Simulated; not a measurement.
Run report: CH₅Ge, single-point calculation

System: CH₅Ge, multiplicity 2, SMILES [CH3][GeH2].
Method: PBE/def2-TZVP, UKS.

The geometry comes from this level: PBE0-D4/def2-TZVP.

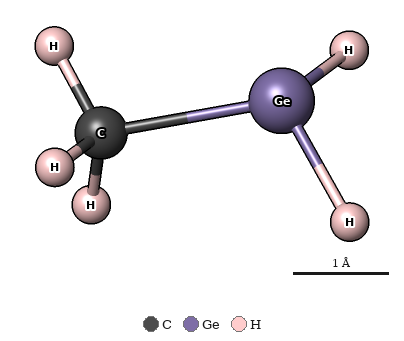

Figure 1. The input geometry (ball-and-stick view, seen at a tilt). Sticks mark near contacts.

**Input**
```yaml
basis:
  gaussian: {orbitals: def2-TZVP}
crystal:
  periodic: [false, false, false]
  atoms:
    - {symbol: C, position_ang: [-0.247600, -0.809300, -0.206400]}
    - {symbol: Ge, position_ang: [0.396000, 0.824800, 0.663000]}
    - {symbol: H, position_ang: [-1.153200, -1.166400, 0.283800]}
    - {symbol: H, position_ang: [0.513100, -1.588100, -0.157000]}
    - {symbol: H, position_ang: [-0.473200, -0.603400, -1.255600]}
    - {symbol: H, position_ang: [-0.673100, 1.940800, 0.621200]}
    - {symbol: H, position_ang: [1.699200, 1.333700, 0.005300]}
magnetization: {spin_polarized: true, initial_magnetization: 1}
hamiltonian: {xc: {name: PBE}}
accuracy: high
output: {orbitals: {seedname: orbitals}}
```

Command:
```bash
dft run run.yaml --threads 1 --pin off --max-ram 3480MiB --events-out events.jsonl --progress --plain --runs-dir runs
```

**Log**
```
Functional definition: PBE
  name "PBE"
  parameter kappa = 0.804
  parameter beta = 0.06672455060314922
  exchange = pbe_x(kappa = kappa, mu = beta*pi^2/3)
  correlation = pbe_c(beta = beta)
1947 factors; integrals over basis functions are off by at most 4.7e-9 eV
mean field evaluation 1: about -57616.5426 eV, gradient 4.6e1 eV
mean field evaluation 2: about -57597.5732 eV, gradient 6.8e1 eV
mean field evaluation 4: about -57625.5744 eV, gradient 2.4e0 eV
mean field evaluation 8: about -57625.6091 eV, gradient 3.7e-2 eV
mean field evaluation 16: about -57625.6091 eV, gradient 1.8e-5 eV
mean field -57625.60911967 eV, -2117.7020751071 hartree, gradient 6.3e-8 eV, S^2 0.751605; 0 other end points of the search recorded, 0 dependent functions left out
reference -57625.60912311 eV, -2117.7020752334 hartree; 22, 21 occupied and 87, 88 virtual orbitals, 1947 factors
Total energy: -57625.60912311 eV, -2117.7020752334 hartree
```

**Summary**

- outcome: converged
- total energy: −2117.702075 hartree
- basis functions: 109
- ⟨S²⟩: 0.752
- SCF solution under orbital rotations: stable
- HOMO (either spin): −4.77 eV
- LUMO (either spin): −3.33 eV
- hardware: 1 thread of Arm Neoverse V2, 24 GiB of memory available, shared host
- wall time: 10 s
- peak memory: 0.3 GiB
